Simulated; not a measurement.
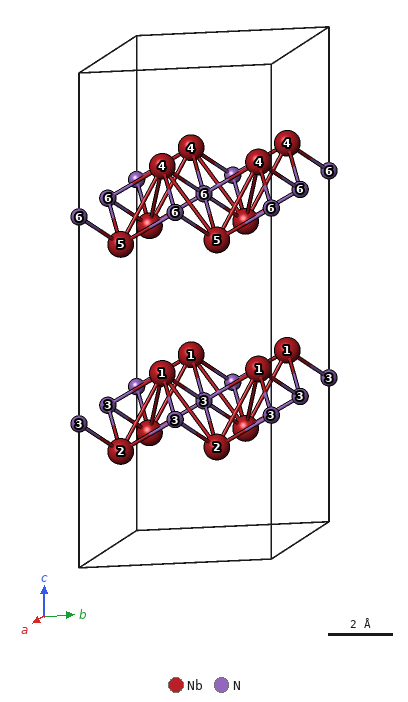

**Figure 1.** The input geometry (ball-and-stick view of the 2 × 2 repeat of the cell, with the vacuum cut short, seen slightly off an axis; atoms are numbered from 1 in the order of the input).

## Single-point calculation, with input and output: Nb$_{2}$N

Nb$_{2}$N (slab, 6 atoms in the cell), computed with DFT PBE+D3(BJ), scalar-relativistic, plane waves, PAW, PAW set soft_1, no spin polarisation.

Figures and captions count atoms from 1; the log counts them from 0 in places.

## Input
```yaml
crystal:
  lattice:
    - [3.1149508044, 0.0, 0.0]
    - [-1.5574754022, 2.6976265282, 0.0]
    - [0.0, 0.0, 22.0289404839]
  atoms:
    - { symbol: Nb, position: [0.3333333333, 0.6666666667, 0.3070719741] }
    - { symbol: Nb, position: [0.6666666667, 0.3333333333, 0.2042767333] }
    - { symbol: "N", position: [0.0, 0.0, 0.2556743537] }
    - { symbol: Nb, position: [0.3333333333, 1.6666666667, 0.6096044653] }
    - { symbol: Nb, position: [0.6666666667, 1.3333333333, 0.5068092244] }
    - { symbol: "N", position: [0.0, 1.0, 0.5582068449] }
basis:
  ecutwfc: 420
kpoints:
  mp_grid: { grid: [12, 12, 1] }
hamiltonian:
  xc: pbe
  pseudopotentials: { kind: paw, paw: { folder: soft_1 } }
  dispersion: d3bj
scf:
  occupations: { method: gaussian, width: 0.1 }
output:
  forces: true
  eigenvalues: true
efield:
  axis: 3
  dipole_correction: true
  ramp_width: 0.04
```

Hardware: 1 thread of Intel Xeon @ 2.90GHz (Ice Lake), 64 GiB of memory available, shared host.

Launched with:
```bash
dft run input.yaml --threads 1 --pin off --max-ram 3072MiB --backend cpu --events-out ev --progress --plain --runs-dir out
```

## What the program printed
```
Engine: dft, x86_64-unknown-linux-gnu
Pseudopotentials: kind: paw
Pseudopotential: Nb, paw, valence charge 13, recommended cutoff 420 eV (normal), [file]
Pseudopotential: N, paw, valence charge 5, recommended cutoff 420 eV (normal), [file]
Functional definition: PBE
  parameter kappa = 0.804
  parameter beta = 0.06672455060314922
  exchange = pbe_x(kappa = kappa, mu = beta*pi^2/3)
  correlation = pbe_c(beta = beta)
Crystal: 6 atoms, lattice volume = 185.109 Å³
Basis set: ecut = 420 eV, 3577 PW (Γ), exchange–correlation on 48×48×300 points (8 copies of the dense FFT grid, shifted against one another)
Bands: 38, of which v1, the nominal top of the filled ones, is band 31 counted from 1 (30 counted from 0)
Symmetry: 6 space group operations
k-points: 19 of 144 (time reversal used)
Non-local potential: Nb, projectors of the file, l = 0: 3, l = 1: 2, l = 2: 2, l = 3: 1
Non-local potential: N, projectors of the file, l = 0: 2, l = 1: 2, l = 2: 1
PAW form: soft (Blöchl's): semilocal exchange-correlation on the pseudo side does not see the compensation charge
PAW one-centre angular grid: Nb, 590 points (default); XC on 64 Gauss nodes
PAW one-centre angular grid: N, 110 points (default); XC on 64 Gauss nodes
Initial density: superposition of atomic densities (neutral atoms: chi_scale 0, normalization atom)
Initial wavefunctions: pseudopotential atomic-orbital guess
Functional: x = pbe(κ = 0.804, μ = 0.2195149727645171), c = pbe(β = 0.06672455060314922)
SCF iter   1: F=—  HF=-18988.086290 eV  |F-HF|=—  |Δ(HF+E_count)|=         —  Δρ=1.10e-1  dr2=3.92e1  ethr=3.10e-3  p=0.000 e·Å  D=1.61e-7 V/Å  ΔV_dip=-0.00 eV  dr2_dipole=3.98e-7  V_vac-E_F(+/−)=5.76/5.76 eV  ⟨swp⟩=7.8  Hψ=3598  notcnv=0
efield: sawtooth ramp at fractional position 0.8869 (placed from the atoms, in the widest stretch of the axis that holds none; the zero of the levels goes with the place), width 0.0400; the density the first Hamiltonian is built on has a dipole p = 0.000 e·Å; the dipole correction subtracts the counter field D = 1.61e-7 V/Å, which shifts the + side's vacuum level by -0.00 eV against the − side's; the planar-averaged density in the ramp window peaks in size at 3.4e-6 e/Å³
preconditioner: auto → LDOS  [metal: Δε(μ)=0.020 eV  Ē_g=6.588 eV  σ=0.100 eV  W_gap=0.11  n_scr=14 (ndim 8)  ℏωp=13.9 eV  f_vac=0.407  D(μ)=5.47/eV (n_scr^D=16)  β→1.0]
SCF iter   2: F=—  HF=-18979.398938 eV  |F-HF|=—  |Δ(HF+E_count)|=    8.69e0  Δρ=3.27e-2  dr2=2.66e0  ethr=3.10e-3  p=0.000 e·Å  D=3.08e-4 V/Å  ΔV_dip=-0.01 eV  dr2_dipole=8.57e-5  V_vac-E_F(+/−)=5.04/5.04 eV  ⟨swp⟩=4.2  Hψ=2017  notcnv=0  defer=22
SCF iter   3: F=—  HF=-18979.401907 eV  |F-HF|=—  |Δ(HF+E_count)|=   2.97e-3  Δρ=1.54e-2  dr2=6.12e-1  ethr=3.10e-3  p=-0.000 e·Å  D=-2.68e-4 V/Å  ΔV_dip=0.01 eV  dr2_dipole=1.72e-4  V_vac-E_F(+/−)=4.69/4.68 eV  ⟨swp⟩=3.2  Hψ=1490  notcnv=0  defer=22
SCF iter   4: F=—  HF=-18979.232461 eV  |F-HF|=—  |Δ(HF+E_count)|=   1.69e-1  Δρ=2.96e-3  dr2=2.45e-2  ethr=9.88e-4  p=-0.000 e·Å  D=-1.82e-4 V/Å  ΔV_dip=0.00 eV  dr2_dipole=1.49e-5  V_vac-E_F(+/−)=4.63/4.63 eV  ⟨swp⟩=3.7  Hψ=1792  notcnv=0  defer=24
SCF iter   5: F=—  HF=-18979.231729 eV  |F-HF|=—  |Δ(HF+E_count)|=   7.32e-4  Δρ=7.05e-4  dr2=9.79e-4  ethr=3.95e-5  p=-0.000 e·Å  D=-7.05e-5 V/Å  ΔV_dip=0.00 eV  dr2_dipole=4.54e-6  V_vac-E_F(+/−)=4.63/4.63 eV  ⟨swp⟩=2.4  Hψ=1121  notcnv=0  defer=24
SCF iter   6: F=—  HF=-18979.232466 eV  |F-HF|=—  |Δ(HF+E_count)|=   7.37e-4  Δρ=1.82e-4  dr2=7.49e-5  ethr=1.58e-6  p=-0.000 e·Å  D=-3.60e-5 V/Å  ΔV_dip=0.00 eV  dr2_dipole=4.26e-7  V_vac-E_F(+/−)=4.60/4.60 eV  ⟨swp⟩=2.6  Hψ=1309  notcnv=0  defer=24
SCF iter   7: F=—  HF=-18979.232378 eV  |F-HF|=—  |Δ(HF+E_count)|=   8.78e-5  Δρ=7.08e-5  dr2=2.17e-5  ethr=1.21e-7  p=0.000 e·Å  D=8.70e-6 V/Å  ΔV_dip=-0.00 eV  dr2_dipole=1.79e-9  V_vac-E_F(+/−)=4.59/4.59 eV  ⟨swp⟩=2.6  Hψ=1396  notcnv=0  defer=24
SCF iter   8: F=—  HF=-18979.232376 eV  |F-HF|=—  |Δ(HF+E_count)|=   2.33e-6  Δρ=1.84e-5  dr2=7.42e-7  ethr=3.50e-8  p=-0.000 e·Å  D=-2.83e-6 V/Å  ΔV_dip=0.00 eV  dr2_dipole=2.00e-10  V_vac-E_F(+/−)=4.58/4.58 eV  ⟨swp⟩=3.0  Hψ=1304  notcnv=0  defer=24
SCF iter   9: F=—  HF=-18979.232376 eV  |F-HF|=—  |Δ(HF+E_count)|=   4.14e-7  Δρ=7.70e-6  dr2=2.06e-7  ethr=1.61e-10  p=0.000 e·Å  D=2.52e-6 V/Å  ΔV_dip=-0.00 eV  dr2_dipole=6.96e-10  V_vac-E_F(+/−)=4.58/4.58 eV  ⟨swp⟩=15.2  Hψ=4526  notcnv=0
SCF iter  10: F=-18979.232376 eV  HF=-18979.232376 eV  |F-HF|=1.85e-9  |Δ(HF+E_count)|=   2.03e-8  Δρ=3.02e-6  dr2=1.90e-8  ethr=1.61e-10  p=-0.000 e·Å  D=-1.41e-6 V/Å  ΔV_dip=0.00 eV  dr2_dipole=4.37e-11  V_vac-E_F(+/−)=4.58/4.58 eV  ⟨swp⟩=5.7  Hψ=2817  notcnv=0
WARN: efield: at this solve's end the planar-averaged density reaches 1.08e-5 e/Å³ inside the ramp window [0.8415, 0.9723] (bound 1e-5 e/Å³), and -3.37e-6 e/Å³ on another of its planes; the window's nearer edge stands 5.11 Å from this solve's nearest atom along the axis. Its work functions, free energy, forces, stress, dipole, levels and responses can be off, and this figure does not tell by how much. A short vacuum, a low `basis.ecutwfc` or `basis.ecutrho_ratio` and negative occupations (`scf.occupations.method`) can put density there. See the manual's quickstart, § The vacuum guard
SCF 1 converged in 10 iterations: F = -18979.232376 eV  dr2 = 1.90e-8
  greatest PAW one-centre occupation: 0.998 electrons in one spin orbital (limit 2), on the Nb atom at site 1 (counted from 0), in its partial waves of l = 0
```

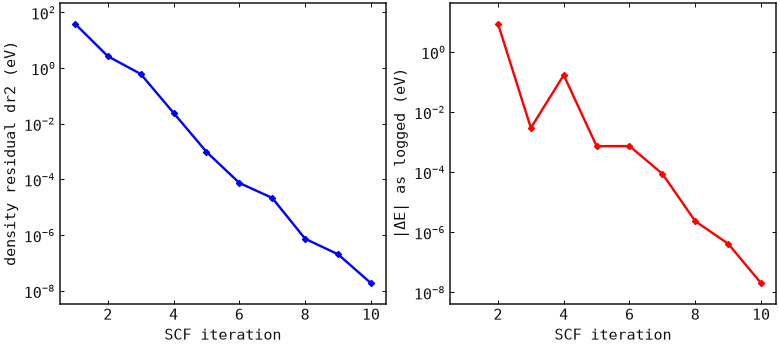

**Figure 2.** Convergence of the self-consistent field: density residual dr2 and size of the energy change against the SCF iteration. The residual falls at every step.

```
SCF converged after 10 iterations
Free energy (F): -18979.232376 eV
Harris-Foulkes:  -18979.232376 eV  (|F-HF|=1.85e-9)
Internal energy: -18979.209957 eV  (E = F + TS)
E sigma→0 (E₀):  -18979.221167 eV
Entropy (-TS):   -0.022419 eV (-3.737 meV/atom)
Fermi energy:    5.765927 eV
Dipole field:    D = 0.000008 V/Å  (p = 0.000008 e·Å, saw-weighted, corrected)
Work function:   Φ+ = 4.5808 eV   Φ− = 4.5810 eV
Levels:          The Fermi level and band energies are counted from a zero that moves with the ramp; work functions are not
Vacuum region:   at the solve's end the planar-averaged density reaches 1.08e-5 e/Å³ inside the ramp window [0.8415, 0.9723] (bound 1e-5 e/Å³), and -3.37e-6 e/Å³ on another of its planes
--- Per-component energies (eV) ---
  E_band       = -1010.353110
  E_kinetic    = 1747.954651
  E_local      = -36218.209671  (includes V_loc(G=0)·N_el)
  E_nonlocal   = 447.768900
  E_hartree    = 17235.594125
  E_xc         = -779.013133
  E_vxc        = -949.747362  (∫ρ·V_xc dr)
  E_paw        = -12583.796372  (= ΣΔE_a)
  E_vpaw       = -509.307792  (= ΣTr[D̂ρ^β])
  E_aug_tail   = 0.001860  (compensation charges beyond the density's cutoff)
  E_efield     = 0.000000  (sawtooth field / dipole correction)
  E_vefield    = 0.000000  (∫n·V_field dr)
  E_ewald      = 11172.670155
  E_disp       = -2.180471  (pairwise vdW)
  E_smearing   = -0.022419  (= −TS)
  E_closure    = -0.000000  (closes the sum)
  Σ components = -18979.232376   (vs F -18979.232376, Δ=0.00e0)
--- Forces (eV/Å), atoms counted from 1 ---
  atom   1  Nb     0.00000000     0.00000000     0.80467104
  atom   2  Nb     0.00000000    -0.00000000    -0.08928505
  atom   3  N      0.00000000     0.00000000     0.07926328
  atom   4  Nb     0.00000000     0.00000000     0.08926655
  atom   5  Nb    -0.00000000    -0.00000000    -0.80464954
  atom   6  N     -0.00000000    -0.00000000    -0.07925536
  max |Σ_I F_I| component: 1.09e-5 eV/Å
--- Band table (eV; the first three rows and the last of 19) ---
  k-point 0: bands = ["-49.8493", "-49.8493", "-49.6895", "-49.6895", "-26.5033", "-26.5019", "-25.5917", "-25.5901", "-25.5683", "-25.5683", "-25.5683", "-25.5683", "-25.4505", "-25.4505", "-25.4504", "-25.4504", "-10.7279", "-10.7260", "-2.0188", "-2.0088", "-0.7414", "-0.7414", "-0.7408", "-0.7408", "3.4912", "4.2517", "4.5920", "4.8185", "4.8185", "4.8227", "4.8227", "5.0647", "5.0686", "6.5201", "6.7212", "6.7212", "6.7340", "6.7340"]
  k-point 1: bands = ["-49.8413", "-49.8413", "-49.6863", "-49.6863", "-26.4909", "-26.4896", "-25.6649", "-25.6642", "-25.5884", "-25.5884", "-25.5537", "-25.5529", "-25.4887", "-25.4887", "-25.4524", "-25.4524", "-10.6960", "-10.6943", "-1.8664", "-1.8571", "-0.8612", "-0.8557", "-0.7071", "-0.7066", "3.6297", "4.3248", "4.3520", "4.5073", "4.7447", "4.9456", "4.9504", "5.1233", "5.1319", "5.9479", "6.3029", "6.6610", "6.6748", "6.8900"]
  k-point 2: bands = ["-49.8189", "-49.8188", "-49.6779", "-49.6779", "-26.4598", "-26.4588", "-25.8179", "-25.8174", "-25.6385", "-25.6384", "-25.6003", "-25.6000", "-25.5469", "-25.5461", "-25.4623", "-25.4623", "-10.6217", "-10.6207", "-1.5073", "-1.4982", "-1.0652", "-1.0533", "-0.6275", "-0.6270", "3.6049", "3.7129", "3.9974", "4.5969", "4.6861", "4.9339", "5.2561", "5.2915", "5.2990", "5.9040", "6.3282", "6.7406", "6.7539", "7.1741"]
  k-point 18: bands = ["-49.6771", "-49.6771", "-49.6708", "-49.6708", "-26.2982", "-26.2980", "-26.2210", "-26.2210", "-26.2036", "-26.2035", "-25.8433", "-25.8432", "-25.6510", "-25.6509", "-25.6343", "-25.6343", "-10.4428", "-10.4427", "-1.0122", "-1.0122", "-1.0036", "-1.0036", "-0.0977", "-0.0964", "4.1562", "4.2358", "4.2358", "4.2714", "4.3027", "4.3027", "5.9240", "6.1540", "6.7993", "6.7993", "7.0037", "7.0037", "8.4562", "8.4562"]
```

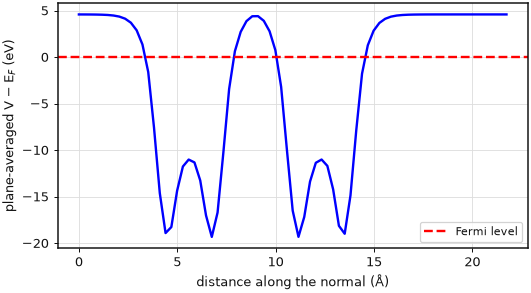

**Figure 3.** Plane average of the electrostatic potential energy of an electron across the cell, from the Fermi level. The vacuum level lies 4.58 eV above the Fermi level.

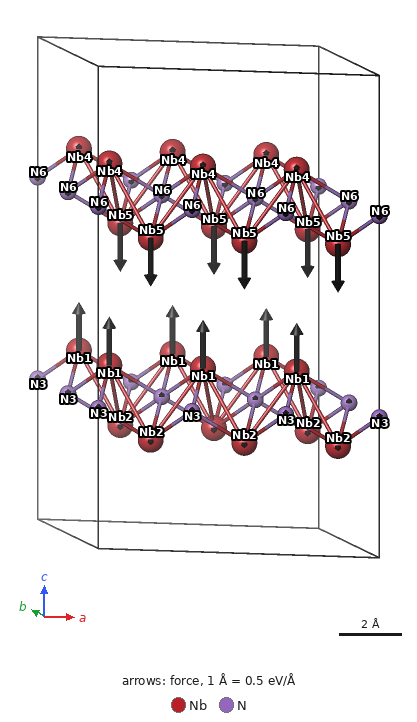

**Figure 4.** Forces on the atoms as black arrows (ball-and-stick view of the 3 × 2 repeat of the cell, with the vacuum cut short, seen slightly off an axis; atoms are numbered from 1 in the order of the input). The largest act on Nb1, Nb5 (0.80 eV/Å). The geometry is not a stationary point of this energy.

## Results in brief

```csv
quantity,value
outcome,converged
electrons treated,62
free energy,−18979.2324 eV
"work function, top face",4.58 eV
"work function, bottom face",4.58 eV
Fermi energy,5.766 eV
gap on the k-point mesh,none (metallic)
work function (upper face),4.58 eV
largest force (length of the vector),0.805 eV/Å
wall time,11 s
peak memory,0.47 GiB
```

## Remarks

The program warns: the density in the vacuum is higher than it should be, so vacuum levels may be off.
